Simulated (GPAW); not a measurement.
Calculation of the molecule and its ions of AlH3S (part 1 of 2)

- system: AlH3S
- method: PBE/real-space grid, dispersion D4, scalar-relativistic datasets (GPAW 26.7.0)

The run did not end well. The geometry comes from this level: PBE0-D4/def2-TZVP. Figures and captions count atoms from 1; the log counts them from 0 in places.

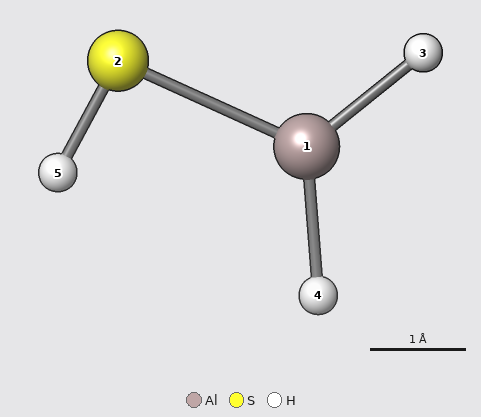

The input geometry (ball-and-stick view, seen on its broad side; atoms are numbered from 1 in the order of the input). Sticks mark near contacts. Bond lengths as drawn: Al–H 1.58 Å, Al–S 2.18 Å and H–S 1.34 Å.

## Input (ipea.py)
```python
from ase.calculators.mixing import SumCalculator
from ase.io import read
from dftd4.ase import DFTD4
from gpaw import GPAW

# Atomic positions
atoms = read('molecule.xyz')
atoms.center(vacuum=6.0)

energies = {}
for name, charge, unpaired in [('neutral', 0, 0), ('oxidised', 1, 1), ('reduced', -1, 1)]:
    atoms.set_initial_magnetic_moments([unpaired / len(atoms)] * len(atoms))
    calc = GPAW(mode='fd',
                h=0.22,
                xc='PBE',
                charge=charge,
                occupations={'name': 'fermi-dirac', 'width': 0.0, 'fixmagmom': unpaired > 0},
                maxiter=100,
                symmetry='off',
                legacy_gpaw=True,
                txt='-')
    atoms.calc = SumCalculator([DFTD4(method='PBE'), calc])
    energies[name] = atoms.get_potential_energy()
    print(f'{name:10} {energies[name]:12.5f} eV')

ip = energies['oxidised'] - energies['neutral']
print(f'Vertical IP: {ip:.3f} eV')
ea = energies['neutral'] - energies['reduced']
print(f'Vertical EA: {ea:.3f} eV')
```

## File molecule.xyz
```
5

Al    -0.616100    -0.064200    -0.181700
S      1.129100    -0.343100     1.096600
H     -1.981700    -0.650100     0.351100
H     -0.441100     0.696000    -1.556400
H      1.959700     0.287800     0.249000
```

Run as:
```bash
OMP_NUM_THREADS=1 python ipea.py
```

## The program's output
```
___ ___ ___ _ _ _
 |   |   |_  | | | |
 | | | | | . | | | |
 |__ |  _|___|_____|  26.7.0
 |___|_|

units:  Angstrom and eV
cores:  1
OpenMP: False

Versions:
  Python: 3.12.14
  ASE:    3.29.0
  Numpy:  2.5.5
  Scipy:  1.18.1
  Libxc:  7.0.0

        _gpaw.cpython-312-aarch64-linux-gnu.so

Input parameters:
  h: 0.22
  maxiter: 100
  mode: fd
  occupations: {fixmagmom: False,
                name: fermi-dirac,
                width: 0.0}
  symmetry: off
  xc: PBE

System changes: positions, numbers, cell, pbc, initial_charges, initial_magmoms

Initialize ...

species:
  Al:
    name:    Aluminium
    Z:       13.0
    valence: 3
    core:    10
    charge:  0.0  # [|e|]
    file:    Al.PBE.gz
    compensation charges:
      type: gauss
      rc: 0.34  # [Å]
      lmax: 2
    cutoffs:
      filter: 1.91  # [Å]
      core: 2.36  # [Å]
    projectors
    | kind |    occ | energy [eV] | rcut [Å] |
    |------|--------|-------------|----------|
    |   3s |  2.000 |      -7.753 |    1.085 |
    |   3p |  1.000 |      -2.712 |    1.085 |
    |    s |        |      19.459 |    1.085 |
    |    p |        |      24.499 |    1.085 |
    |    d |        |       0.000 |    1.085 |

    Using partial waves for Al as LCAO basis

  S:
    name:    Sulfur
    Z:       16.0
    valence: 6
    core:    10
    charge:  0.0  # [|e|]
    file:    S.PBE.gz
    compensation charges:
      type: gauss
      rc: 0.24  # [Å]
      lmax: 2
    cutoffs:
      filter: 1.77  # [Å]
      core: 1.66  # [Å]
    projectors
    | kind |    occ | energy [eV] | rcut [Å] |
    |------|--------|-------------|----------|
    |   3s |  2.000 |     -17.254 |    0.974 |
    |   3p |  4.000 |      -7.008 |    0.979 |
    |    s |        |       9.957 |    0.974 |
    |    p |        |      20.203 |    0.979 |
    |    d |        |       0.000 |    0.900 |

    Using partial waves for S as LCAO basis

  H:
    name:    Hydrogen
    Z:       1.0
    valence: 1
    core:    0
    charge:  0.0  # [|e|]
    file:    H.PBE.gz
    compensation charges:
      type: gauss
      rc: 0.15  # [Å]
      lmax: 2
    cutoffs:
      filter: 0.85  # [Å]
      core: 0.53  # [Å]
    projectors
    | kind |    occ | energy [eV] | rcut [Å] |
    |------|--------|-------------|----------|
    |   1s |  1.000 |      -6.494 |    0.476 |
    |    s |        |      20.717 |    0.476 |
    |    p |        |       0.000 |    0.476 |

    Using partial waves for H as LCAO basis

Reference energy: -17498.513649  # eV

Spin-paired calculation

Convergence criteria:
 Maximum [total energy] change in last 3 cyles: 0.0005 eV / valence electron
 Maximum integral of absolute [dens]ity change: 0.0001 electrons / valence electron
 Maximum integral of absolute [eigenst]ate change: 4e-08 eV^2 / valence electron
 Maximum number of scf [iter]ations: 100
 (Square brackets indicate name in SCF output, whereas a 'c' in
 the SCF output indicates the quantity has converged.)

Symmetries present (total): 1

  ( 1  0  0)
  ( 0  1  0)
  ( 0  0  1)

1 k-point (Gamma)
1 k-point in the irreducible part of the Brillouin zone
       k-points in crystal coordinates                weights
   0:     0.00000000    0.00000000    0.00000000          1/1

Wave functions: Uniform real-space grid
  Kinetic energy operator: 6*3+1=19 point O(h^6) finite-difference Laplacian
  ScaLapack parameters: grid=1x1, blocksize=None
  Wavefunction extrapolation:
    Improved wavefunction reuse through dual PAW basis

Occupation numbers: # Zero width

Eigensolver
   Davidson(niter=2)

Densities:
  Coarse grid: 72*60*68 grid
  Fine grid: 144*120*136 grid
  Total Charge: 0.000000

Density mixing:
  Method: separate
  Backend: msr1
  Linear mixing parameter: 0.05
  old densities: 10
  Width of damping distribution: 1.1
  Damping of long wavelength oscillations: 1  # (no daming)

Hamiltonian:
  XC and Coulomb potentials evaluated on a 144*120*136 grid
  Using the PBE Exchange-Correlation functional
  Interpolation: tri-quintic (5. degree polynomial)
  Poisson solver: FastPoissonSolver using
    Stencil: 6*3+1=19 point O(h^6) finite-difference Laplacian
    FFT axes: []
    FST axes: [np.int64(1), np.int64(2), np.int64(0)]

XC parameters: PBE with 2 nearest neighbor stencil

Memory estimate:
  Process memory now: 346.54 MiB
  Calculator: 200.03 MiB
    Density: 104.15 MiB
      Arrays: 56.86 MiB
      Localized functions: 4.46 MiB
      Mixer: 42.83 MiB
    Hamiltonian: 37.54 MiB
      Arrays: 37.20 MiB
      XC: 0.00 MiB
      Poisson: 0.00 MiB
      vbar: 0.34 MiB
    Wavefunctions: 58.34 MiB
      Arrays psit_nG: 23.55 MiB
      Eigensolver: 34.27 MiB
      Projections: 0.00 MiB
      Projectors: 0.52 MiB

Total number of cores used: 1

Number of atoms: 5
Number of atomic orbitals: 11
Number of bands in calculation: 11
Number of valence electrons: 12
Bands to converge: occupied

... initialized

Initializing position-dependent things.

Density initialized from atomic densities
Creating initial wave functions:
  11 bands from LCAO basis set

         .--------------------------------------.
        /|                                      |
       / |                                      |
      /  |                                      |
     /   |                                      |
    /    |                                      |
   /     |                                      |
  /      |                                      |
 *       |                                      |
 |       |                                      |
 |       |                                      |
 |       |                                      |
 |       |                 S H                  |
 |       |         H   Al                       |
 |       |              H                       |
 |       |                                      |
 |       |                                      |
 |       |                                      |
 |       .--------------------------------------.
 |      /                                      /
 |     /                                      /
 |    /                                      /
 |   /                                      /
 |  /                                      /
 | /                                      /
 |/                                      /
 *--------------------------------------*

Atomic positions and initial magnetic moments

Positions:
   0 Al     7.365600    6.585900    7.374700    ( 0.0000,  0.0000,  0.0000)
   1 S      9.110800    6.307000    8.653000    ( 0.0000,  0.0000,  0.0000)
   2 H      6.000000    6.000000    7.907500    ( 0.0000,  0.0000,  0.0000)
   3 H      7.540600    7.346100    6.000000    ( 0.0000,  0.0000,  0.0000)
   4 H      9.941400    6.937900    7.805400    ( 0.0000,  0.0000,  0.0000)

Unit cell:
           periodic     x           y           z      points  spacing
  1. axis:    no    15.941400    0.000000    0.000000    72     0.2214
  2. axis:    no     0.000000   13.346100    0.000000    60     0.2224
  3. axis:    no     0.000000    0.000000   14.653000    68     0.2155

  Lengths:  15.941400  13.346100  14.653000
  Angles:   90.000000  90.000000  90.000000

Effective grid spacing dv^(1/3) = 0.2198

iter:   1 00:00:03   -18.957934
iter:   2 00:00:04   -18.885738   +0.01  -0.63
iter:   3 00:00:05   -18.006720   +0.37  -0.65
iter:   4 00:00:06   -17.865683   -0.39  -1.10
iter:   5 00:00:07   -17.744316   -0.23  -1.26
iter:   6 00:00:08   -17.729829   -0.97  -1.72
iter:   7 00:00:09   -17.730232   -1.94  -2.11
iter:   8 00:00:10   -17.730387c  -2.44  -2.75
iter:   9 00:00:11   -17.730441c  -2.67  -2.86
iter:  10 00:00:12   -17.730357c  -3.37  -2.86
iter:  11 00:00:13   -17.730367c  -3.49  -3.58
iter:  12 00:00:14   -17.730367c  -4.24  -3.69
iter:  13 00:00:15   -17.730368c  -4.69  -3.86
iter:  14 00:00:17   -17.730368c  -5.07  -4.13c
iter:  15 00:00:18   -17.730368c  -5.41  -4.55c
iter:  16 00:00:19   -17.730368c  -5.90  -5.04c
iter:  17 00:00:20   -17.730368c  -6.16  -4.97c
iter:  18 00:00:21   -17.730368c  -6.57  -5.20c
iter:  19 00:00:22   -17.730368c  -7.06  -5.20c
iter:  20 00:00:23   -17.730368c  -7.41c -5.39c

Converged after 20 iterations.

Dipole moment: (-0.002089, 0.081321, -0.155803) |e|*Ang

Energy contributions relative to reference atoms: (reference = -17498.513649)

Kinetic:        +22.100609
Potential:      -23.492412
External:        +0.000000
XC:             -16.469320
Entropy (-ST):   +0.000000
Local:           +0.130755
SIC:             +0.000000
--------------------------
Free energy:    -17.730368
Extrapolated:   -17.730368

 Band  Eigenvalues  Occupancy
    0    -18.07524    2.00000
    1    -10.68234    2.00000
    2     -9.72986    2.00000
    3     -7.61716    2.00000
    4     -7.39621    2.00000
    5     -6.72433    2.00000
    6     -2.19989    0.00000
    7     -0.97394    0.00000
    8     -0.67875    0.00000
    9      0.11613    0.00000
   10      0.50132    0.00000

Fermi level: -4.46211

Gap: 4.524 eV
Transition (v -> c):
  (s=0, k=0, n=5, [0.00, 0.00, 0.00]) -> (s=0, k=0, n=6, [0.00, 0.00, 0.00])
No difference between direct/indirect transitions
neutral       -17.80266 eV

  ___ ___ ___ _ _ _
 |   |   |_  | | | |
 | | | | | . | | | |
 |__ |  _|___|_____|  26.7.0
 |___|_|

units:  Angstrom and eV
cores:  1
OpenMP: False

Versions:
  Python: 3.12.14
  ASE:    3.29.0
  Numpy:  2.5.5
  Scipy:  1.18.1
  Libxc:  7.0.0

        _gpaw.cpython-312-aarch64-linux-gnu.so

Input parameters:
  charge: 1
  h: 0.22
  maxiter: 100
  mode: fd
  occupations: {fixmagmom: True,
                name: fermi-dirac,
                width: 0.0}
  symmetry: off
  xc: PBE

Timing:                              incl.     excl.
-----------------------------------------------------------
Hamiltonian:                         0.597     0.000   0.0% |
 Atomic:                             0.053     0.001   0.0% |
  XC Correction:                     0.052     0.052   0.2% |
 Calculate atomic Hamiltonians:      0.001     0.001   0.0% |
 Communicate:                        0.000     0.000   0.0% |
 Hartree integrate/restrict:         0.022     0.022   0.1% |
 Initialize Hamiltonian:             0.000     0.000   0.0% |
 Poisson:                            0.185     0.009   0.0% |
  Communicate from 1D:               0.018     0.018   0.1% |
  Communicate from 2D:               0.017     0.017   0.1% |
  Communicate to 1D:                 0.020     0.020   0.1% |
  Communicate to 2D:                 0.018     0.018   0.1% |
  FFT 1D:                            0.036     0.036   0.2% |
  FFT 2D:                            0.067     0.067   0.3% |
 XC 3D grid:                         0.333     0.333   1.5% ||
 vbar:                               0.003     0.003   0.0% |
LCAO initialization:                 0.048     0.032   0.1% |
 LCAO eigensolver:                   0.004     0.000   0.0% |
  Calculate projections:             0.000     0.000   0.0% |
  DenseAtomicCorrection:             0.000     0.000   0.0% |
  Distribute overlap matrix:         0.000     0.000   0.0% |
  Orbital Layouts:                   0.000     0.000   0.0% |
  Potential matrix:                  0.003     0.003   0.0% |
 LCAO to grid:                       0.007     0.007   0.0% |
 Set positions (LCAO WFS):           0.005     0.001   0.0% |
  Basic WFS set positions:           0.000     0.000   0.0% |
  Basis functions set positions:     0.000     0.000   0.0% |
  P tci:                             0.002     0.002   0.0% |
  ST tci:                            0.001     0.001   0.0% |
  mktci:                             0.001     0.001   0.0% |
SCF-cycle:                          20.768     0.010   0.0% |
 Davidson:                           8.153     2.610  11.4% |----|
  Apply hamiltonian:                 0.838     0.838   3.7% ||
  Subspace diag:                     1.339     0.001   0.0% |
   calc_h_matrix:                    1.058     0.220   1.0% |
    Apply hamiltonian:               0.838     0.838   3.7% ||
   diagonalize:                      0.004     0.004   0.0% |
   rotate_psi:                       0.276     0.276   1.2% |
  calc. matrices:                    2.829     1.154   5.1% |-|
   Apply hamiltonian:                1.675     1.675   7.3% |--|
  diagonalize:                       0.008     0.008   0.0% |
  rotate_psi:                        0.529     0.529   2.3% ||
 Density:                            1.265     0.000   0.0% |
  Atomic density matrices:           0.008     0.008   0.0% |
  Mix:                               1.213     1.213   5.3% |-|
  Multipole moments:                 0.002     0.002   0.0% |
  Pseudo density:                    0.043     0.042   0.2% |
   Symmetrize density:               0.000     0.000   0.0% |
 Hamiltonian:                       11.322     0.001   0.0% |
  Atomic:                            0.999     0.009   0.0% |
   XC Correction:                    0.990     0.990   4.3% |-|
  Calculate atomic Hamiltonians:     0.020     0.020   0.1% |
  Communicate:                       0.000     0.000   0.0% |
```

The GPAW run behind this (5 atoms in its input) lasted 6.4 min of wall time on one thread of Arm Neoverse V1. The host was shared, so the time is rough.
